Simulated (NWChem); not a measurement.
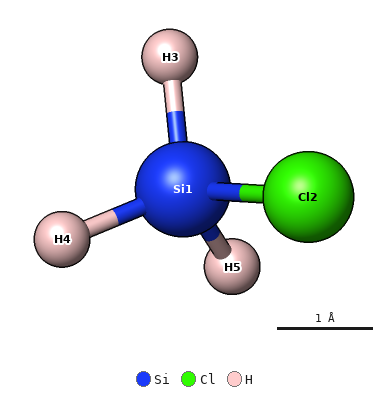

**Figure 1.** The structure (ball-and-stick view, seen at a tilt; atoms are numbered from 1 in the order of the input). Bond lengths as drawn: Cl–Si 2.01 Å and H–Si 1.46 Å.

# Energy and gradient calculation, with input and output: SiH$_{3}$Cl

The run: energy and gradient calculation of SiH$_{3}$Cl, SMILES [H][Si]([H])([H])Cl. Method and program: HF/3-21G, RHF (NWChem 7.3.0).

The geometry comes from this level: GFN2-xTB.

**Input file**
```
START struct
TITLE "ClH3Si"
memory stack 880 mb heap 220 mb global 1100 mb

GEOMETRY units angstroms noautosym nocenter noautoz
Si    0.000290    0.001940   -0.129410
Cl    0.010690   -0.020840    1.880630
H     1.382330    0.011210   -0.594910
H    -0.700750    1.203700   -0.566480
H    -0.692550   -1.196020   -0.589840
END

BASIS spherical bse
Si library 3-21G
Cl library 3-21G
H library 3-21G
END

SCF
thresh 1e-08
maxiter 80
print low
END

TASK scf gradient
```

Launch command:
```bash
nwchem struct.nw > struct.out
```

**Output**
```
Northwest Computational Chemistry Package (NWChem) 7.3.0
             --------------------------------------------------------

           Job information
           ---------------

    nwchem branch   = 7.3.0
    use scalapack   = T
    input           = struct.nw
    prefix          = struct.
    data base       = ./struct.db
    status          = startup
    nproc           =        1

           Memory information
           ------------------

    heap     =     28835836 doubles =      220.0 Mbytes
    stack    =    115343361 doubles =      880.0 Mbytes
    global   =    144179200 doubles =     1100.0 Mbytes (distinct from heap & stack)
    total    =    288358397 doubles =     2200.0 Mbytes
    verify   = yes
    hardfail = no

           Directory information
           ---------------------

  0 permanent = .
  0 scratch   = .

                                NWChem Input Module
                                -------------------

                                      ClH3Si
                                      ------

 Scaling coordinates for geometry "geometry" by  1.889725989
 (inverse scale =  0.529177249)

                             Geometry "geometry" -> ""
                             -------------------------

 Output coordinates in angstroms (scale by  1.889725989 to convert to a.u.)

  No.       Tag          Charge          X              Y              Z
 ---- ---------------- ---------- -------------- -------------- --------------
    1 Si                  14.0000     0.00029000     0.00194000    -0.12941000
    2 Cl                  17.0000     0.01069000    -0.02084000     1.88063000
    3 H                    1.0000     1.38233000     0.01121000    -0.59491000
    4 H                    1.0000    -0.70075000     1.20370000    -0.56648000
    5 H                    1.0000    -0.69255000    -1.19602000    -0.58984000

      Atomic Mass
      -----------

      Si                27.976930
      Cl                34.968850
      H                  1.007825

 Effective nuclear repulsion energy (a.u.)      88.0988546787

            Nuclear Dipole moment (a.u.)
            ----------------------------
        X                 Y               Z
 ---------------- ---------------- ----------------
     0.3303618973    -0.5824702415    53.6828445548

            XYZ format geometry
            -------------------
     5
 geometry
 Si                    0.00029000     0.00194000    -0.12941000
 Cl                    0.01069000    -0.02084000     1.88063000
 H                     1.38233000     0.01121000    -0.59491000
 H                    -0.70075000     1.20370000    -0.56648000
 H                    -0.69255000    -1.19602000    -0.58984000

 ==============================================================================
                                internuclear distances
 ------------------------------------------------------------------------------
       center one      |      center two      | atomic units |  angstroms
 ------------------------------------------------------------------------------
    2 Cl               |   1 Si               |     3.79872  |     2.01020
    3 H                |   1 Si               |     2.75590  |     1.45836
    4 H                |   1 Si               |     2.75584  |     1.45833
    5 H                |   1 Si               |     2.75611  |     1.45847
 ------------------------------------------------------------------------------
                         number of included internuclear distances:          4
 ==============================================================================

 ==============================================================================
                                 internuclear angles
 ------------------------------------------------------------------------------
        center 1       |       center 2       |       center 3       |  degrees
 ------------------------------------------------------------------------------
    2 Cl               |   1 Si               |   3 H                |   108.32
    2 Cl               |   1 Si               |   4 H                |   108.15
    2 Cl               |   1 Si               |   5 H                |   107.99
    3 H                |   1 Si               |   4 H                |   110.77
    3 H                |   1 Si               |   5 H                |   110.77
    4 H                |   1 Si               |   5 H                |   110.73
 ------------------------------------------------------------------------------
                            number of included internuclear angles:          6
 ==============================================================================

                      Basis "ao basis" -> "" (spherical)
                      -----
  [basis functions not shown]

 Summary of "ao basis" -> "" (spherical)
 ------------------------------------------------------------------------------
       Tag                 Description            Shells   Functions and Types
 ---------------- ------------------------------  ------  ---------------------
 Si                          3-21G                   7       13   4s3p
 Cl                          3-21G                   7       13   4s3p
 H                           3-21G                   2        2   2s

                                 NWChem SCF Module
                                 -----------------

                                      ClH3Si

  ao basis        = "ao basis"
  functions       =    32
  atoms           =     5
  closed shells   =    17
  open shells     =     0
  charge          =   0.00
  wavefunction    = RHF
  input vectors   = atomic
  output vectors  = ./struct.movecs
  use symmetry    = F
  symmetry adapt  = F

 Forming initial guess at       0.0s

 Starting SCF solution at       0.0s

       Final RHF  results
       ------------------

         Total SCF energy =   -746.446968528069
      One-electron energy =  -1208.815027635676
      Two-electron energy =    374.269204428879
 Nuclear repulsion energy =     88.098854678728

        Time for solution =      0.4s

                              NWChem Gradients Module
                              -----------------------

                         RHF ENERGY GRADIENTS

    atom               coordinates                        gradient
                 x          y          z           x          y          z
   1 Si      0.000548   0.003666  -0.244549    0.000613  -0.000484   0.059348
   2 Cl      0.020201  -0.039382   3.553875   -0.000558   0.000696  -0.070742
   3 H       2.612225   0.021184  -1.124217   -0.006944  -0.000077   0.003702
   4 H      -1.324225   2.274663  -1.070492    0.003479  -0.006090   0.003719
   5 H      -1.308730  -2.260150  -1.114636    0.003410   0.005955   0.003973

 Task  times  cpu:        0.6s     wall:        0.6s
 Total times  cpu:        0.6s     wall:        0.6s
```

**Results in brief**

```csv
quantity,value
outcome,converged
total energy,−746.446969 hartree
basis functions,32
largest force,3.638 eV/Å
hardware,"1 thread of Intel Xeon (Emerald Rapids), 16 GiB of memory available, shared host"
wall time,1.2 s
peak memory,0.1 GiB
```
